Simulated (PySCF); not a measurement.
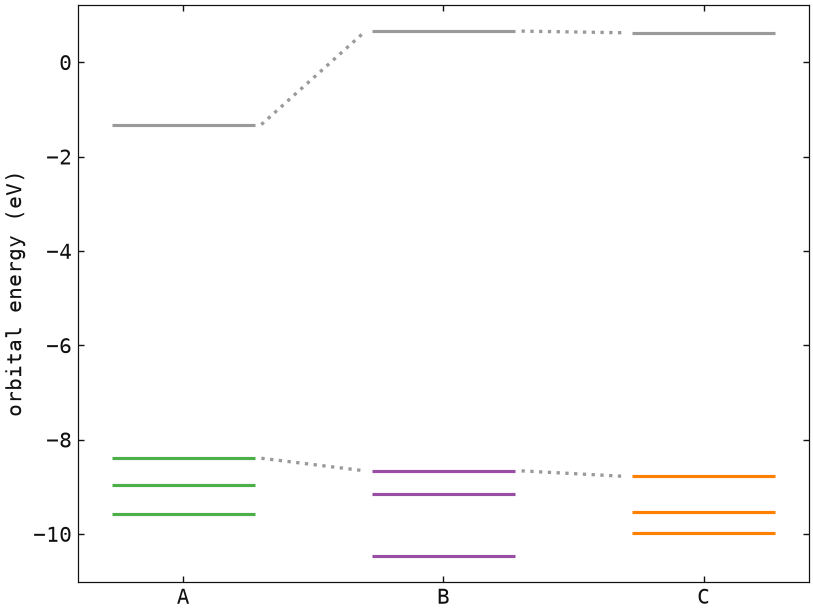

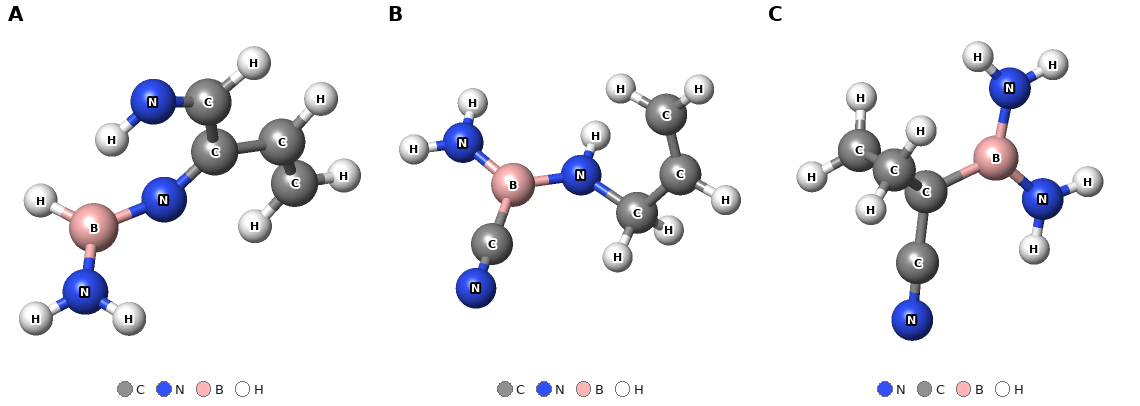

Related molecules: A is C₄H₈BN₃, SMILES [H]/N=C\C(C=C)=N/BN; B is C₄H₈BN₃, SMILES C=CCNB(N)C#N; C is C₄H₈BN₃, SMILES N#CC1(B(N)N)CC1. Frontier orbital energies, CAM-B3LYP/def2-SVPD in PySCF, at a GFN2-xTB geometry (no frequency check); drawn are at most three filled levels and, in grey, the LUMO with any level within 0.03 eV of it; dotted lines join the HOMOs and the LUMOs.

Q: What does the change do to the frontier levels?

A: From A to B the HOMO falls by 0.27 eV and the LUMO rises by 1.98 eV, so the separation goes from 7.07 to 9.32 eV. From A to C the HOMO falls by 0.38 eV and the LUMO rises by 1.95 eV, so the separation goes from 7.07 to 9.40 eV.

Caveats, for all or some of the runs: empty levels above zero depend strongly on the basis; one conformer of a flexible molecule; the tight-binding geometry is rougher than a DFT one and adds to the error.

Time and hardware: 3 timed runs behind this (TDDFT CAM-B3LYP/def2-SVPD; inputs of 16 atoms) took 54 to 63 s of wall time each, on one thread of Arm Neoverse V2. The hosts were shared with other jobs.
